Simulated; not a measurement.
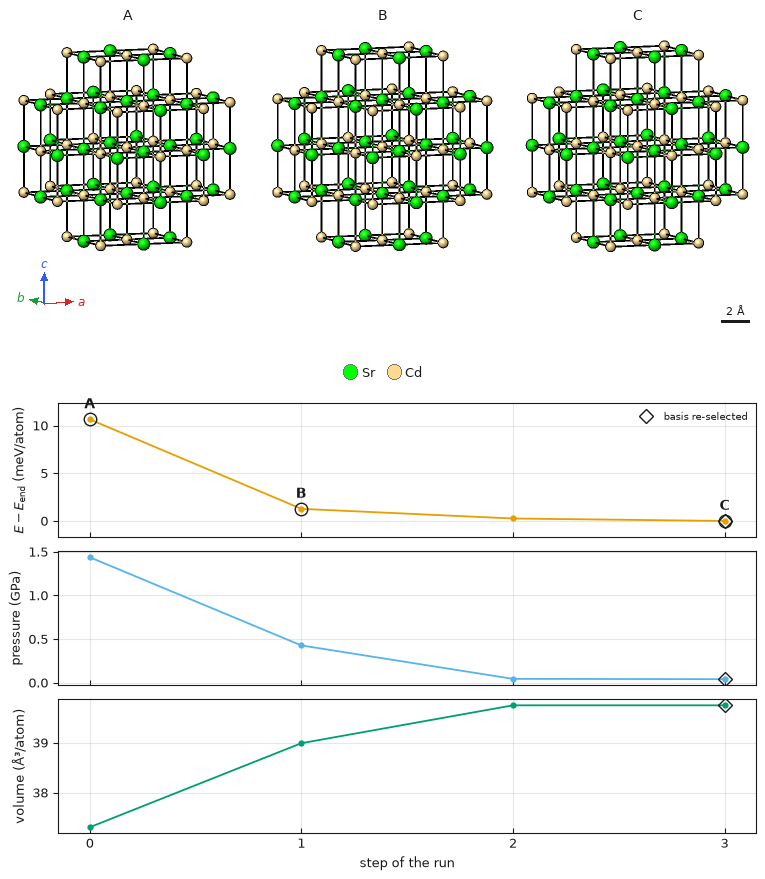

Frames of a relaxation of solid SrCd (a generated structure, set up in Fm-3m) (coarse preliminary run), marked on the history of the run. The picture is a ball-and-stick view of the conventional cell (4 times the calculation's cell), seen slightly off an axis. Lengths and directions refer to the drawn axes.

Theory: DFT PBE, scalar-relativistic, plane waves, PAW.

Input
```yaml
crystal:
  lattice:
    - [0.0, 3.34142528, 3.34142528]
    - [3.34142528, 0.0, 3.34142528]
    - [3.34142528, 3.34142528, 0.0]
  atoms:
    - { symbol: Sr, position: [0.0, 0.0, 0.0] }
    - { symbol: Cd, position: [0.5, 0.5, 0.5] }
basis:
  ecutwfc: 420
kpoints:
  mp_grid: { grid: [4, 4, 4] }
hamiltonian:
  xc: pbe
scf:
  occupations: { method: gaussian, width: 0.1 }
  lower_state_search: "off"
output:
  forces: true
  stress: true
  eigenvalues: true
relax:
  adjacent_minimum: "off"
  f_tol: 0.04
  max_steps: 70
  cell: { stress_tol: 0.4 }
```

Run as
```bash
dft run input.yaml --threads 1 --pin off --max-ram 2048MiB --backend cpu --events-out ev --progress --plain --runs-dir out
```

Describe the path.

Over 2 accepted moves (3 points after the start) the energy falls by 10.7 meV per atom. All forces vanish by symmetry, so only the cell relaxes. Pressure: 1.44 GPa at the start and 0.04 GPa at the end. The SCF was repeated once at an unchanged geometry on a basis and grid sized afresh for the cell, which shifted the energy by 0.3 meV per atom at most. No atom moves by more than 0.005 Å relative to the cell. The drawn cell changes as follows: a = b = c 6.683 → 6.826 Å (+2.1 %); the volume changes by +6.5 %. Near-neighbour distances that change, for instance: Sr1–Cd2 3.341 → 3.413 Å. The space group stays Fm-3m (No. 225). From step 0 to 1: volume +4.5 %, energy −9.4 meV per atom. From step 1 to 3: volume +1.9 %, energy −1.3 meV per atom.

```
step  E − E(0), meV/atom  pressure, GPa  volume, Å³/atom                      note
   0                0.00           1.44           37.307                          
   1               -9.38           0.43           38.990                          
   2              -10.40           0.04           39.749                          
   3              -10.65           0.04           39.749  same geometry, new basis
```

The PBE cell relaxation behind this (2 atoms in its input) took 3.4 s of wall time on one thread of Arm Neoverse V2, with a peak memory of 0.31 GiB. The host was shared, so the time is rough. The program was a development build.
